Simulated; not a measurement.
# CdGaH$_{5}$: what the fields show

The calculation's input:

```
crystal:
  lattice:
    - [3.0840948503, 0.0, 0.0]
    - [0.0, 3.0840948503, 0.0]
    - [0.0, 0.0, 6.1592685309]
  atoms:
    - { symbol: Cd, position: [0.0, 0.0, 0.5] }
    - { symbol: Ga, position: [0.5, 0.5, 0.0] }
    - { symbol: H, position: [0.0, 0.0, 0.0] }
    - { symbol: H, position: [0.5, 0.0, 0.7155844228] }
    - { symbol: H, position: [0.0, 0.5, 0.7155844228] }
    - { symbol: H, position: [0.5, 0.0, 0.2844155772] }
    - { symbol: H, position: [0.0, 0.5, 0.2844155772] }
kpoints:
  mp_grid: { grid: [10, 10, 6] }
  band_path:
    path:
      - [0.0, 0.0, 0.0]
      - [0.0, 0.5, 0.0]
      - [0.5, 0.5, 0.0]
      - [0.0, 0.0, 0.5]
      - [0.0, 0.5, 0.5]
      - [0.5, 0.5, 0.5]
    npoints: 1
hamiltonian:
  xc: r2scan
  dispersion: rvv10
scf:
  occupations: { method: fermi_dirac, width: 0.03 }
  n_extra_bands: 5
output:
  forces: true
  stress: true
  eigenvalues: true
  write_density: true
  write_potential: true
  elf: true
  volumetric_format: npy
```

Launched as:

```sh
dft run input.yaml --threads 4 --pin off --max-ram 4608MiB --backend cpu --events-out ev --progress --plain --runs-dir out
```

Below, planes, directions and counts refer to the conventional cell (a = 3.08 Å, b = 3.08 Å, c = 6.16 Å, α = 90.00°, β = 90.00°, γ = 90.00°).

Space group P4/mmm; a cell that goes back to a database of computed crystals (as listed there, or changed since), not necessarily the ambient phase; started from the SiSnPd5-123 prototype, which need not be the ambient phase.

The calculation used DFT, r2SCAN+rVV10, plane waves, PAW.

The density is the valence pseudo-density of a PAW calculation; it isn't the true density close to the nuclei.

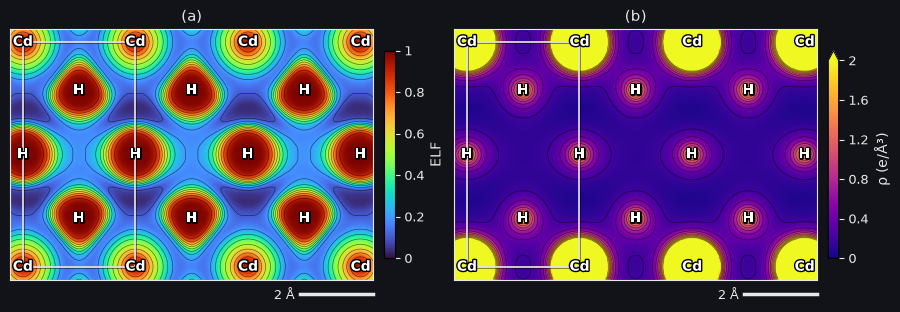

Figure 1. (a) electron localisation function; (b) valence pseudo-density on the (100) plane of the conventional cell.

**Read the bonding off the picture.**

The section cuts through Cd and H sites.
Cd–H (2.03 Å): ρ is about 0.57 e/Å³ halfway; the ELF climbs to about 1 towards the hydrogen.
Between the atoms the lowest density in this plane is 0.06 e/Å³.
The features right at Cd lie inside the PAW spheres, where the map follows smoothed inner orbitals and isn't to be read closely.

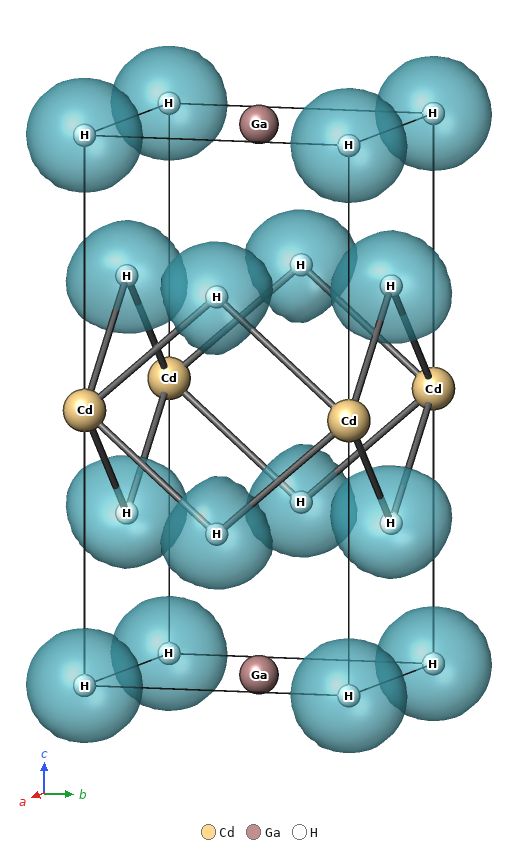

Figure 2. Isosurface of the ELF at 0.8 (cyan), seen slightly off an axis. Only the valence region is drawn (cores and ρ < 0.01 e/Å³ removed). Sticks mark near contacts.

**Describe the localisation domains.**

At this value the surface marks out five regions around hydrogen nuclei, counted in one cell of 7 atoms. Any copies at cell faces, edges or corners count once.


 Ga–H (2.18 Å): the ELF climbs to about 1 towards the hydrogen.

The r2SCAN+rVV10 single point behind this (7 atoms in its input) took 6.1 s of wall time on 4 threads of Arm Neoverse V2, with a peak memory of 0.61 GiB. The host was shared with other jobs. The program was a development build.
